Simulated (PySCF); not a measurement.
# Geometry relaxation, with input and output: CHClF

- system: CHClF, multiplicity 2, SMILES F[CH]Cl
- method: PBE0-D3(BJ)/def2-SVP geometry optimisation, gas phase (PySCF 2.14.0)

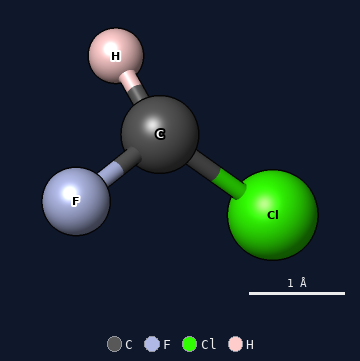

**Figure 1.** The structure as given in the input (ball-and-stick view, seen at a tilt).

The input
```
{"job": {"xc": "PBE0", "basis": "def2-SVP", "d3": "d3bj", "grid": 2, "kind": "geom", "shake": 0.01}, "charge": 0, "multiplicity": 2}
C     -0.082658     0.068329     0.202214
F     -0.936828    -0.929859    -0.073566
Cl     1.513978    -0.227157    -0.050397
H     -0.466730     1.058543    -0.088404
```

The first line tells a small driver script what to run in PySCF; the rest is the geometry in Å.

Launched with:
```bash
OMP_NUM_THREADS=1 python <driver script> task.json out
```

The program's output
```
step   0  E = -598.13157355  max force = 0.044679
step   1  E = -598.12339813  max force = 0.037114
step   2  E = -598.13093833  max force = 0.020244
step   3  E = -598.13386468  max force = 0.005490
step   4  E = -598.13402100  max force = 0.003132
step   5  E = -598.13403875  max force = 0.001121
step   6  E = -598.13404199  max force = 0.000223
optimisation converged
```

Trajectory as extended XYZ (Å, eV, eV/Å), 7 frames, from step=0 to step=6
```
4
Properties=species:S:1:pos:R:3:forces:R:3 step=0 energy=-16275.98914
C    -0.0827    0.0683    0.2022   -2.2975   0.1871   0.0238
F    -0.9368   -0.9299   -0.0736    0.5220   0.4138   0.1429
Cl    1.5140   -0.2272   -0.0504    1.7355  -0.4390  -0.2716
H    -0.4667    1.0585   -0.0884    0.0400  -0.1619   0.1050
4
Properties=species:S:1:pos:R:3:forces:R:3 step=1 energy=-16275.76667
C    -0.3404   -0.1856    0.1188    1.5998   1.9085  -0.6647
F    -0.3747   -0.0614   -1.1968   -0.8853  -0.6207  -0.5358
Cl    1.2829   -0.6184    0.5503   -0.0520  -0.5713   0.6021
H    -0.5396    0.8352    0.5188   -0.6625  -0.7165   0.5983
4
Properties=species:S:1:pos:R:3:forces:R:3 step=2 energy=-16275.97185
C    -0.2952   -0.1432    0.0942    0.9488   1.0410  -0.5070
F    -0.4073   -0.0780   -1.2266   -0.3017  -0.3507   0.2105
Cl    1.2969   -0.6429    0.5780   -0.3755  -0.1739   0.1064
H    -0.5663    0.8339    0.5455   -0.2716  -0.5164   0.1900
4
Properties=species:S:1:pos:R:3:forces:R:3 step=3 energy=-16276.05148
C    -0.2241   -0.0626    0.0620    0.2084  -0.2762   0.1856
F    -0.4303   -0.1121   -1.2370    0.0074   0.0763  -0.0204
Cl    1.2951   -0.6790    0.5895   -0.2823   0.1714  -0.1007
H    -0.6126    0.8236    0.5766    0.0665   0.0285  -0.0646
4
Properties=species:S:1:pos:R:3:forces:R:3 step=4 energy=-16276.05574
C    -0.2344   -0.0788    0.0674    0.1610  -0.0658   0.0460
F    -0.4280   -0.1050   -1.2358   -0.0115   0.0045  -0.0059
Cl    1.2912   -0.6692    0.5887   -0.1325   0.0462  -0.0413
H    -0.6007    0.8228    0.5707   -0.0171   0.0151   0.0012
4
Properties=species:S:1:pos:R:3:forces:R:3 step=5 energy=-16276.05622
C    -0.2318   -0.0788    0.0674    0.0577  -0.0124   0.0397
F    -0.4285   -0.1051   -1.2355   -0.0037  -0.0011  -0.0182
Cl    1.2891   -0.6685    0.5884   -0.0438   0.0119  -0.0182
H    -0.6007    0.8223    0.5707   -0.0102   0.0016  -0.0033
4
Properties=species:S:1:pos:R:3:forces:R:3 step=6 energy=-16276.05631
C    -0.2300   -0.0780    0.0679    0.0006   0.0024   0.0115
F    -0.4284   -0.1055   -1.2353   -0.0009   0.0000  -0.0088
Cl    1.2882   -0.6688    0.5877    0.0020  -0.0013  -0.0006
H    -0.6017    0.8222    0.5708   -0.0016  -0.0010  -0.0021
```

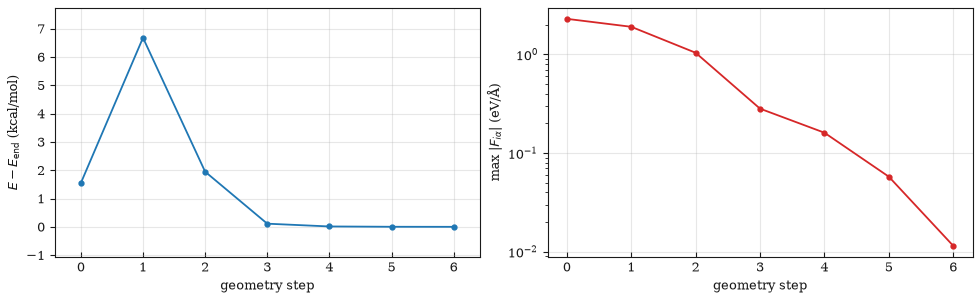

**Figure 2.** Progress of the relaxation, step by step (steps are counted from 0).

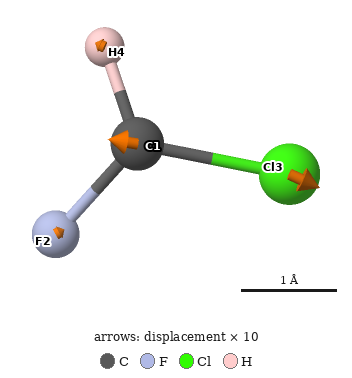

**Figure 3.** The starting structure with the displacements as orange arrows, magnified 10 times (ball-and-stick view, seen at a tilt). The two geometries are laid on each other by the best rigid fit. After 6 geometry steps the energy has fallen by 1.55 kcal/mol. The largest force component goes from 2.3 to 0.011 eV/Å. Cl3 moves most after the best rigid fit: 0.036 Å. Largest moves by element: Cl 0.036 Å, C 0.032 Å, H 0.011 Å, F 0.011 Å. Among the contacts that change: C1–Cl3 1.643 → 1.710 Å, C1–F2 1.342 → 1.318 Å, C1–H4 1.101 → 1.096 Å. (Atoms are counted from 1 in the order of the input.)

Results in brief

| quantity | value |
| --- | --- |
| outcome | converged |
| total energy | −598.134042 hartree |
| ⟨S²⟩ | 0.753 |
| dipole moment | 1.16 D |
| point group | C1 |
| hardware | 1 CPU thread, shared host |
| wall time | 22 s |
| peak memory | 0.29 GiB |

Hardware used: one thread of Arm Neoverse N1. The machine was shared with other jobs.
